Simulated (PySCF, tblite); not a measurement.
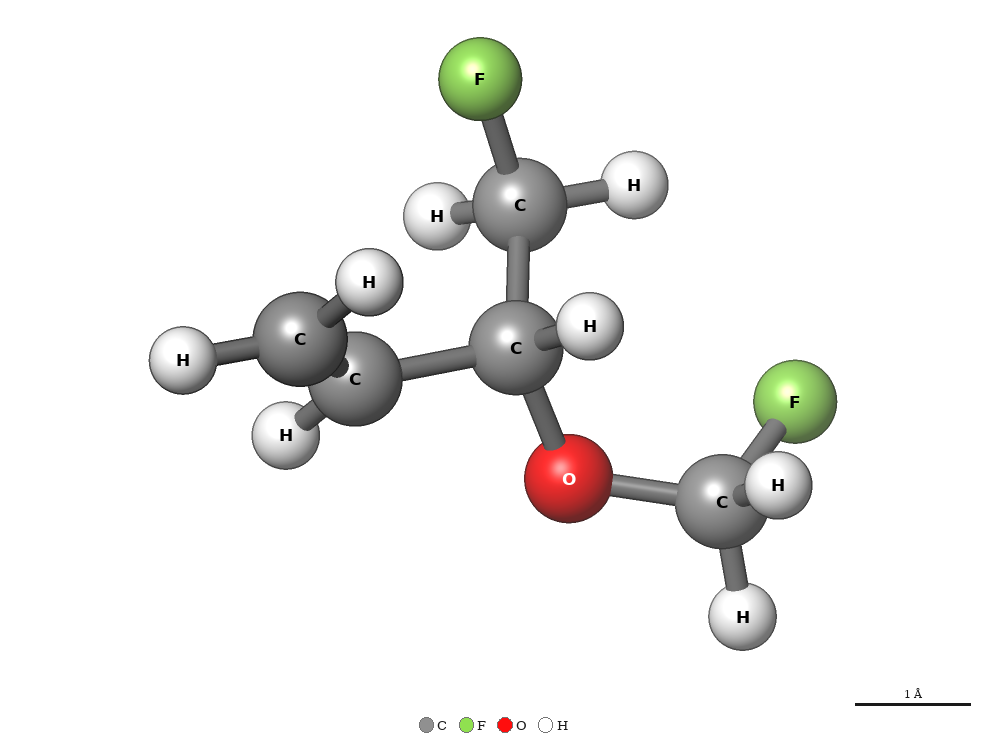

Rendered structure (ball-and-stick style).

Computed geometry: GFN2-xTB optimisation. A GFN2-xTB frequency run at this geometry shows a minimum.

Description:

Formula C₅H₈F₂O. Its SMILES string is `C=C[C@H](CF)OCF`. It has no ring. Among its groups: ether, alkene, C–F bond. The point group is C1. Coordination: 2 C trigonal planar; 3 C tetrahedral; 1 O bent.

The parts below concern this one geometry. Atoms keep their numbers from picture to picture.

### Shape

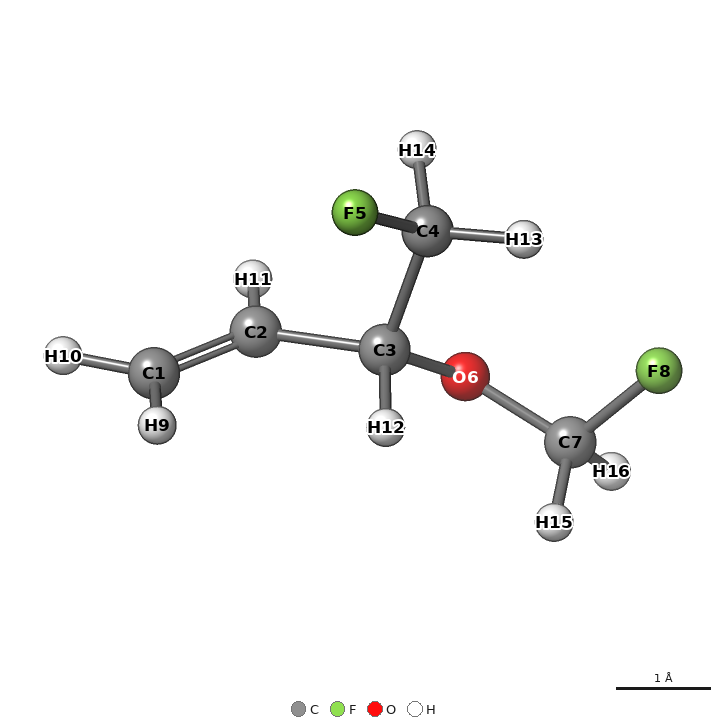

Numbered structure. A GFN2-xTB frequency run at this geometry shows a minimum.

Which atoms are bonded, and how long are the bonds?

```json
{"bond": "C1–C2", "length (Å)": "1.318", "order": "double"}
{"bond": "C1–H9", "length (Å)": "1.078", "order": "single"}
{"bond": "C1–H10", "length (Å)": "1.076", "order": "single"}
{"bond": "C2–C3", "length (Å)": "1.502", "order": "single"}
{"bond": "C2–H11", "length (Å)": "1.080", "order": "single"}
{"bond": "C3–C4", "length (Å)": "1.541", "order": "single"}
{"bond": "C3–O6", "length (Å)": "1.428", "order": "single"}
{"bond": "C3–H12", "length (Å)": "1.101", "order": "single"}
{"bond": "C4–F5", "length (Å)": "1.370", "order": "single"}
{"bond": "C4–H13", "length (Å)": "1.094", "order": "single"}
{"bond": "C4–H14", "length (Å)": "1.094", "order": "single"}
{"bond": "O6–C7", "length (Å)": "1.360", "order": "single"}
{"bond": "C7–F8", "length (Å)": "1.382", "order": "single"}
{"bond": "C7–H15", "length (Å)": "1.103", "order": "single"}
{"bond": "C7–H16", "length (Å)": "1.095", "order": "single"}
```

### Excitation

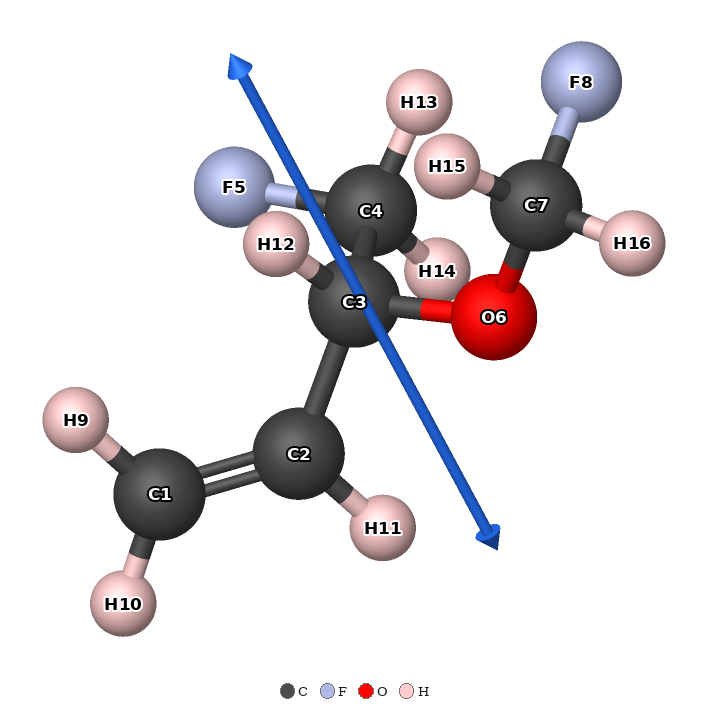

The double arrow shows the direction of the transition dipole to excited singlet state 7 (its length means nothing). A GFN2-xTB frequency run at this geometry shows a minimum. Properties computed with TDDFT CAM-B3LYP/def2-SVPD, vertical, gas phase, core orbitals frozen in the response (PySCF 2.14.0).

> Where does the transition lie, and how strong is it?

8.75 eV (142 nm), oscillator strength 0.026, mainly HOMO−1 → LUMO+1 (weight 0.58); transition dipole 0.88 D.

### Polarisability

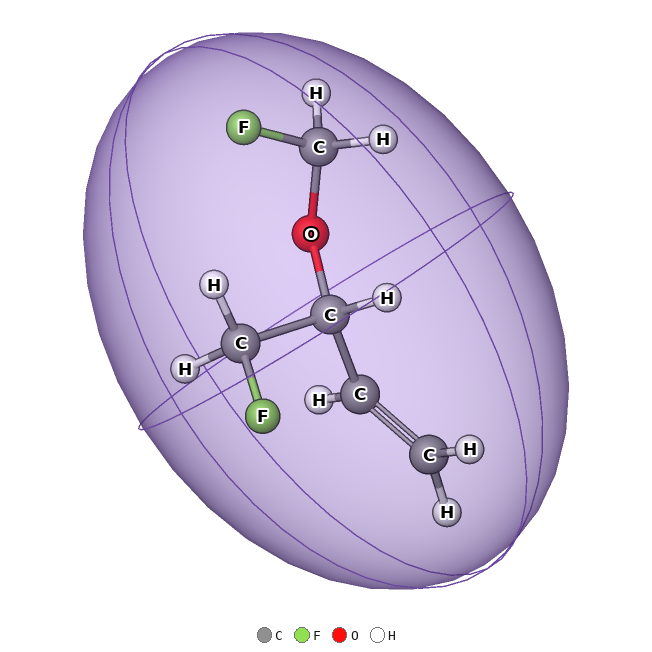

The ellipsoid shows the static dipole polarisability: its half-axes are proportional to the principal values. A GFN2-xTB frequency run at this geometry shows a minimum. Level of theory: CAM-B3LYP/def2-SVPD (PySCF 2.14.0).

> How large and how anisotropic is the polarisability?

Principal values 59.3, 61.0, 83.2 bohr³; mean 67.8 bohr³ (10.05 Å³); anisotropy 23.1 bohr³, so the longest axis is 1.40 times the shortest.

### NMR shielding

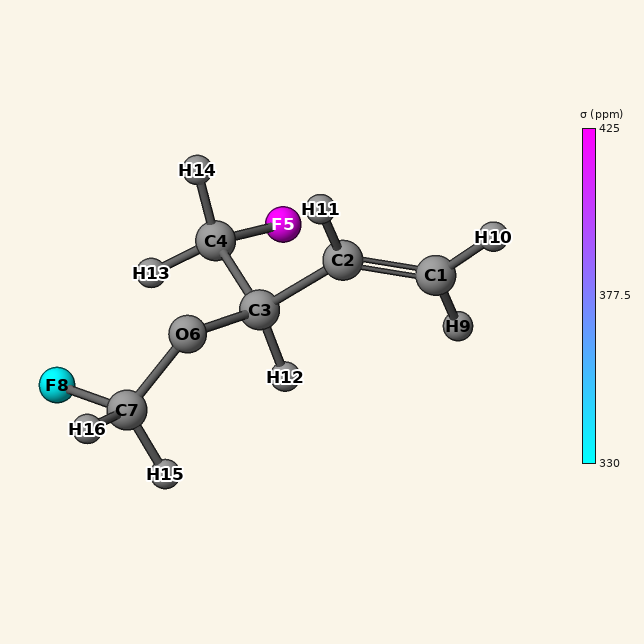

Atoms are coloured by their isotropic NMR shieldings (F only, the others grey). A GFN2-xTB frequency run at this geometry shows a minimum. Level of theory: GIAO PBE0/pcSseg-1 NMR shielding, non-relativistic, gas phase (PySCF 2.14.0).

Give the isotropic NMR shieldings of the F atoms atom by atom.

```csv
atom,σ (ppm)
F5,421.8
F8,332.7
```

Wall times with 16 atoms in the input: PBE0/pcSseg-1 NMR shielding in PySCF, 54 s; TDDFT CAM-B3LYP/def2-SVPD in PySCF, 1.8 min. They ran on one thread of Arm Neoverse N1. Each time covers all that its run computed. The hosts were shared with other jobs.
